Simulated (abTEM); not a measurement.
# Electron beams through CrPbO₃ along [110]

CrPbO₃ in the cubic space group Pm3̄m; a = 3.891 Å. A parallel beam of 100 keV electrons enters along [110]; the intensities behind ever thicker crystals come from a multislice simulation (abTEM), averaged over 3 snapshots of vibrating atoms. Each diffracted beam stands for itself alone; its equivalents by symmetry are as strong.

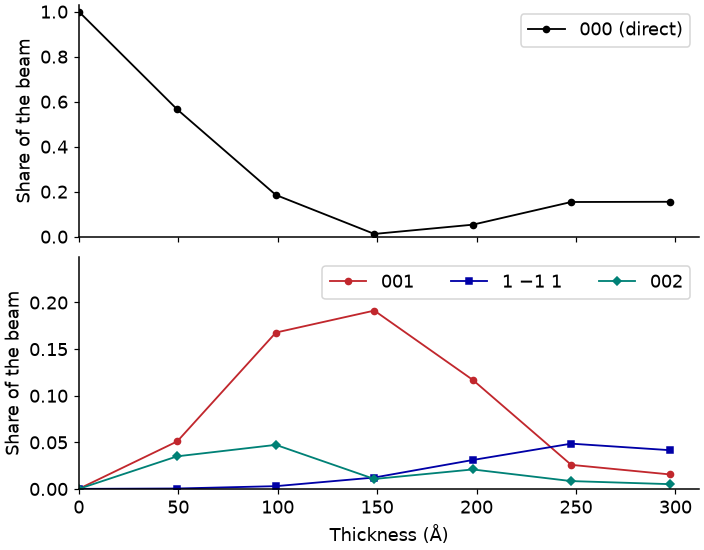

The direct beam falls to 1 % near 149 Å and is back at 15 % near 297 Å. Electrons scatter so strongly that those in the diffracted beams are scattered back again; in thick crystals intensity swings to and fro between the beams. The strongest diffracted beam, 001, reaches 19.1 % at 149 Å. The potential includes the change by bonding. With free atoms instead, the largest difference among the thicknesses shown is on 000 at 297 Å: 26.4 instead of 15.5 %. The points lie 50 Å apart, so quicker swings would not show.

Cost of the run (abTEM, diffraction pattern, CrPbO3): 42 s of wall time on 1 thread of Intel Xeon Platinum 8488C (Sapphire Rapids), shared host.
